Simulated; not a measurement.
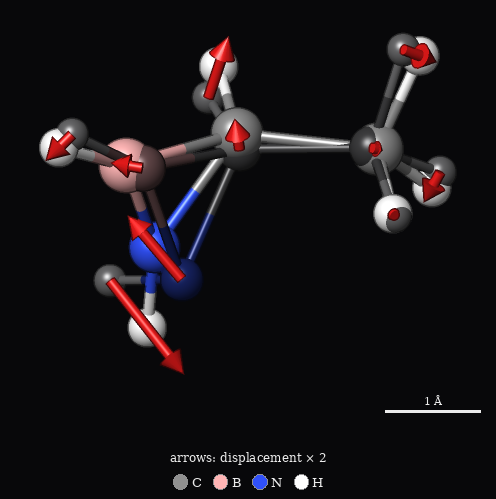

A relaxation of C2H6BN (coarse preliminary run). The starting structure is drawn faded, the final one solid; red arrows show the displacements, 2 times their true length. The two geometries are superimposed by the best rigid fit.

Style: ball-and-stick. Shown from a free direction.

The start comes from a force field.

Theory: RKS PBE-D4/def2-SVP.

Input file:
```yaml
crystal:
  periodic: [false, false, false]
  atoms:
    - {symbol: C, position_ang: [-0.860100, 0.702000, -0.521300]}
    - {symbol: C, position_ang: [-0.068400, -0.462200, -0.136200]}
    - {symbol: B, position_ang: [0.667400, -0.320100, 1.202300]}
    - {symbol: N, position_ang: [1.408400, -0.188000, -0.223200]}
    - {symbol: H, position_ang: [-1.047900, 0.737200, -1.651600]}
    - {symbol: H, position_ang: [-1.904600, 0.690000, -0.049400]}
    - {symbol: H, position_ang: [-0.408000, 1.712400, -0.236000]}
    - {symbol: H, position_ang: [-0.332000, -1.463900, -0.457300]}
    - {symbol: H, position_ang: [0.783800, -0.362100, 2.435000]}
    - {symbol: H, position_ang: [1.844500, -1.096500, -0.359300]}
basis:
  gaussian: {orbitals: def2-SVP}
hamiltonian: {xc: pbe, dispersion: d4}
relax: {f_tol: 0.03, max_steps: 200}
```

Which element moves most?

Hydrogen: up to 0.64 Å, against 0.44 Å for nitrogen.

What happened in the run?

After 10 accepted moves (12 points after the start) the energy has fallen by 27.7 kcal/mol. Largest force component: 3.4 eV/Å at the start, 0.0068 eV/Å at the end. The line search rejected the trial steps at points 7, 10 of the run, counted from 0. The largest move after the best rigid fit is that of H10, 0.64 Å. By element the largest moves are H 0.64 Å, N 0.44 Å, C 0.18 Å, B 0.17 Å. Some distances before and after: B3–N4 1.612 → 1.358 Å, C1–C2 1.460 → 1.518 Å, C2–B3 1.534 → 1.584 Å, B3–H9 1.239 → 1.204 Å. Bond angles that change, for instance: B3–N4–H10 104.0° → 156.9°, C2–N4–H10 105.4° → 135.4°, B3–C2–N4 64.1° → 52.5°.

A run of the calculation behind this (10 atoms in its input) needed 20 s of wall time on 2 threads of Arm Neoverse V1. Launch command: `dft run in.yaml --threads 2 --pin off --events-out ev --progress --plain --max-ram 4352MiB`. The host was shared, and the program was a development build.
